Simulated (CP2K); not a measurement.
# Si2H5Cl (SMILES [SiH3][SiH2]Cl): MNDOD

What is the vertical ionisation energy of Si2H5Cl at MNDOD? 

Program for the calculation: CP2K 2026.2.

2 further runs of the same task are left out: 2 set aside as unsound or not needed.

**1. Starting point**

Si2H5Cl has 8 atoms, charge 0, and is taken as a singlet. As SMILES, `[SiH3][SiH2]Cl`. The coordinates come from a PBE0-D4/def2-TZVP relaxation.

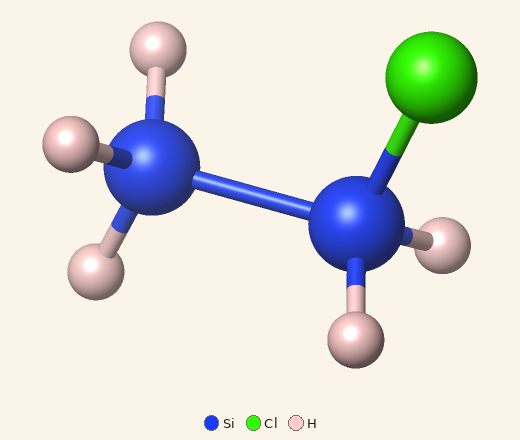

The structure, seen from a chosen angle (silicon blue, chlorine green, hydrogen pink).

**2. The energy at MNDOD**

The input, molecule.xyz:

```xyz
8

Si    -0.706500     0.881800    -0.390300
Si     0.573400    -0.938800     0.325900
Cl     2.431600    -0.252900     0.908000
H     -2.053000     0.410100    -0.813000
H     -0.034300     1.540700    -1.540000
H     -0.854500     1.855700     0.722100
H     -0.041800    -1.622800     1.491400
H      0.777200    -1.930900    -0.759900
```

The input, job.inp:

```
&global
    project job
    run_type ENERGY
    print_level MEDIUM
&end global

&force_eval
    method QS
    &dft
        &qs
            method MNDOD
            eps_default 1.0E-10
            &se
                &coulomb
                    cutoff [angstrom] 50
                    rc_range [angstrom] 0
                &end coulomb
                &exchange
                    cutoff [angstrom] 50
                    rc_range [angstrom] 0
                &end exchange
            &end se
        &end qs
        &poisson
            periodic NONE
            poisson_solver ANALYTIC
        &end poisson
        &scf
            scf_guess ATOMIC
            eps_scf 1.0E-06
            max_scf 100
            added_mos 4
            &diagonalization
                algorithm STANDARD
            &end diagonalization
            &mixing
                method DIRECT_P_MIXING
                alpha 0.4
            &end mixing
        &end scf
        &print
            &moments
                periodic F
                reference COM
                max_moment 1
            &end moments
            &mo ON
                energies T
                occupation_numbers T
                ndigits 6
                &each
                    qs_scf 0
                &end each
                add_last NUMERIC
            &end mo
            &hirshfeld OFF
            &end hirshfeld
        &end print
    &end dft
    &subsys
        &cell
            abc 12.5 11.8 11
            periodic NONE
        &end cell
        &topology
            coord_file_name molecule.xyz
            coord_file_format XYZ
            &center_coordinates
            &end center_coordinates
        &end topology
    &end subsys
&end force_eval
```

On the command line:

```sh
$ OMP_NUM_THREADS=1 cp2k.psmp -i job.inp > job.out 2>&1
```

What it wrote, shortened:

```text
CP2K| version string:                                       CP2K version 2026.2
[...]
 GLOBAL| Method name                                                        CP2K
[...]
 GLOBAL| Run type                                                         ENERGY
[...]
                             - Atoms:                                          8
[...]
                             - Spherical basis functions:                     32
[...]
 Number of electrons:                                                         20
[...]
     1 P_Mix/Diag. 0.40E+00    0.0     0.73529398       -15.2287417104 -1.52E+01
[...]
    17 DIIS/Diag.  0.19E-06    0.0     0.00000044       -18.7039977663 -2.38E-12
  *** SCF run converged in    17 steps ***
  Core-core repulsion energy [eV]:                            800.24748081505425
  Core Hamiltonian energy [eV]:                              -777.67462671663213
  Two-electron integral energy [eV]:                        -1063.06903394114033
  Electronic energy [eV]:                                   -1309.20914368720241
  Total energy [eV]:                                         -508.96166287214805
  Atomic reference energy [eV]:                               508.40792256487913
  Heat of formation [kcal/mol]:                               -12.76955585395538
[...]
 SE_DIPOLE| Moment [Debye]          0.39869466      -0.14572688       0.16313504
 SE_DIPOLE| Derivative [a.u.]       0.00000000       0.00000000       0.00000000
 ENERGY| Total FORCE_EVAL ( QS ) energy [hartree]            -18.703997766343630
[...]
```

It took 0.95 s on 1 thread of Intel Xeon Platinum 8375C at 2.90GHz (Ice Lake), shared host; peak memory 0.19 GiB.

**3. The doublet cation**

molecule.xyz is that of step 2.

The input, qs.inp:

```
&GLOBAL
    PROJECT_NAME qs
    RUN_TYPE ENERGY
    PRINT_LEVEL MEDIUM
&END

&FORCE_EVAL
    METHOD QUICKSTEP
    &DFT
        CHARGE 1
        MULTIPLICITY 2
        UKS T
        &QS
            METHOD MNDOD
            EPS_DEFAULT 1.0E-10
            &SE
                &COULOMB
                    CUTOFF [angstrom] 50
                    RC_RANGE [angstrom] 0
                &END
                &EXCHANGE
                    CUTOFF [angstrom] 50
                    RC_RANGE [angstrom] 0
                &END
            &END
        &END
        &POISSON
            PERIODIC NONE
            POISSON_SOLVER ANALYTIC
        &END
        &SCF
            SCF_GUESS ATOMIC
            EPS_SCF 1.0E-06
            MAX_SCF 100
            ADDED_MOS 2
            &DIAGONALIZATION
                ALGORITHM STANDARD
            &END
            &MIXING
                METHOD DIRECT_P_MIXING
                ALPHA 0.4
            &END
        &END
        &PRINT
            &MOMENTS
                PERIODIC F
                REFERENCE COM
                MAX_MOMENT 1
            &END
            &MO ON
                ENERGIES T
                OCCUPATION_NUMBERS T
                NDIGITS 6
                &EACH
                    QS_SCF 0
                &END
                ADD_LAST NUMERIC
            &END
            &HIRSHFELD OFF
            &END
        &END
    &END
    &SUBSYS
        &CELL
            ABC [angstrom] 12.5 11.8 11
            PERIODIC NONE
        &END
        &TOPOLOGY
            COORD_FILE_NAME molecule.xyz
            COORD_FILE_FORMAT XYZ
            &CENTER_COORDINATES
            &END
        &END
    &END
&END
```

On the command line:

```sh
$ OMP_NUM_THREADS=1 cp2k.psmp -i qs.inp -o qs.out
```

What it wrote, shortened:

```text
CP2K| version string:                                       CP2K version 2026.2
[...]
 GLOBAL| Method name                                                        CP2K
[...]
 GLOBAL| Run type                                                         ENERGY
[...]
                             - Atoms:                                          8
[...]
                             - Spherical basis functions:                     32
[...]
 Number of electrons:                                                         10
[...]
     1 P_Mix/Diag. 0.40E+00    0.0     0.37694773       -15.2365606497 -1.52E+01
[...]
    25 DIIS/Diag.  0.11E-06    0.0     0.00000051       -18.2982394888  1.17E-13
  *** SCF run converged in    25 steps ***
  Core-core repulsion energy [eV]:                            800.24748081505425
  Core Hamiltonian energy [eV]:                              -746.46095903910236
  Two-electron integral energy [eV]:                        -1103.41388081220862
  Electronic energy [eV]:                                   -1298.16789944520679
  Total energy [eV]:                                         -497.92041863015243
  Atomic reference energy [eV]:                               508.40792256487913
  Heat of formation [kcal/mol]:                               241.84760528553494
[...]
 SE_DIPOLE| Moment [Debye]          2.06907117      -0.24687893       0.78574661
 SE_DIPOLE| Derivative [a.u.]       0.00000000       0.00000000       0.00000000
 ENERGY| Total FORCE_EVAL ( QS ) energy [hartree]            -18.298239488844803
[...]
```

Run time: 0.97 s. Hardware: 1 thread of Intel Xeon Platinum 8375C at 2.90GHz (Ice Lake), shared host; peak memory 0.19 GiB.

**4. What came out**

Level: MNDOD.

| quantity | value |
| --- | --- |
| singlet Si2H5Cl: total energy | -18.70400 Eh |
| singlet Si2H5Cl: dipole moment | 0.45 D |
| singlet Si2H5Cl: HOMO energy | -11.29 eV |
| singlet Si2H5Cl: LUMO energy | 0.00 eV |
| singlet Si2H5Cl: HOMO–LUMO gap | 11.29 eV |
| singlet Si2H5Cl: heat of formation | -12.8 kcal/mol |
| doublet cation: total energy | -18.29824 Eh |
| doublet cation: HOMO energy (highest over α and β) | -17.09 eV |
| doublet cation: LUMO energy (lowest over α and β) | -10.78 eV |
| doublet cation: heat of formation | 241.8 kcal/mol |
| vertical ionisation energy (to the doublet cation) | 11.041 eV |

**Reading.** The vertical ionisation energy comes to 11.04 eV (255 kcal/mol).
